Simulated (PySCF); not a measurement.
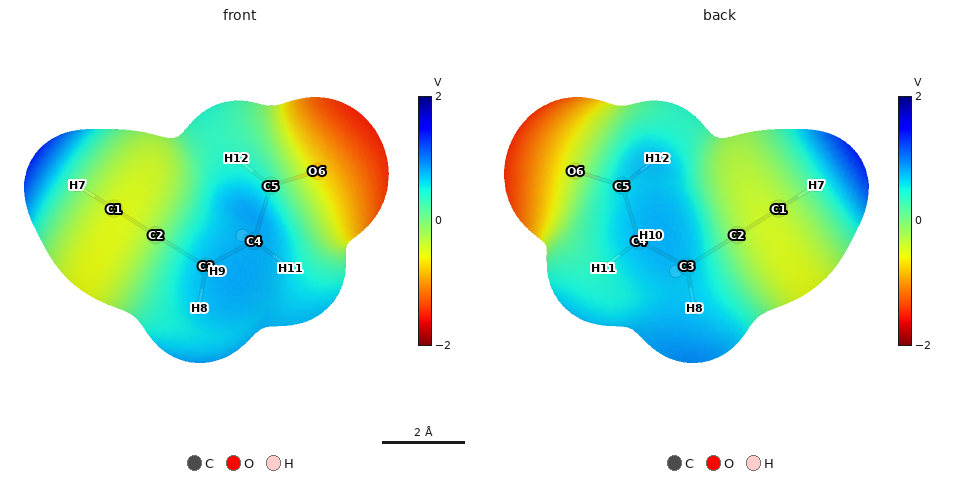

Figure 1: C5H6O. The molecular electrostatic potential painted on the density surface at 0.001 e/bohr³, seen from the front and from behind; red is negative and blue positive.

Geometry: PBE0-D3(BJ)/def2-SVP.

Computed with PySCF, PBE0/pcSseg-1, SCF density, gas phase, non-relativistic.

```xyz
12

C     2.3167    0.7018   -0.6864
C     1.4225   -0.0604   -0.3934
C     0.3332   -0.9573   -0.0247
C    -0.8186   -0.2581    0.7083
C    -1.5188    0.7811   -0.1277
O    -2.7104    0.9312   -0.1570
H     3.1158    1.3693   -0.9501
H     0.7335   -1.7587    0.6172
H    -0.0475   -1.4582   -0.9313
H    -0.4178    0.2579    1.5990
H    -1.5696   -0.9833    1.0541
H    -0.8379    1.4340   -0.7340
```

> Describe the electrostatic potential map.

The most negative region (about −1.5 V) lies over O6, the most positive (about +1.3 V) over H7. O6 is a likely acceptor of a hydrogen bond.

Cost: the PBE0/pcSseg-1 NMR shielding run behind this (12 atoms in its input) took 13 s (wall time) on one thread of Arm Neoverse V1, with a peak memory of 0.66 GiB. The host was shared with other jobs.
